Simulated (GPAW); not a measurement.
# TaRu: crystal density minus free atoms

TaRu (space group Pm3̄m, No. 221); a = 3.175 Å. The map shows the electron density less that of free, spherical, neutral atoms set at the same places, in a plane through a Ta atom and its nearest Ru neighbour. It comes from a PBE density from GPAW (a 450 eV cutoff and 7 × 7 × 7 k-points). The geometry is the one relaxed with PBE. Red marks more electrons than in the free atoms, blue fewer; grey discs hide the 0.65 Å about each nucleus in or near the plane. Values under −0.12 e/Å³, found near nuclei, share the last colour.

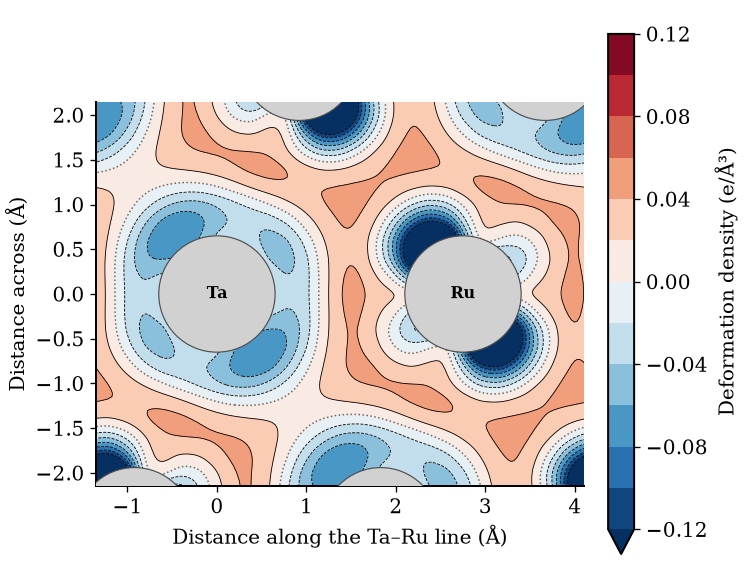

Ta and Ru are 2.75 Å apart. Halfway between them the deformation density is 0.042 e/Å³. There is no strong ridge between the nuclei, as is usual for metals, whose bonding electrons are spread over the whole crystal. Counted over the region closer to an atom than to any other, the charges are Ru −0.10 e and Ta +0.10 e (positive where electrons were lost). The run says nothing on whether this crystal structure is the stable one.

Unless a measurement is named, the values are calculated.

Cost of the run (GPAW, SCF and density, PBE, TaRu, 2 atoms, k-mesh 7×7×7, cutoff 450 eV): 4.7 s of wall time on 4 MPI ranks of Arm Neoverse V2, shared host.
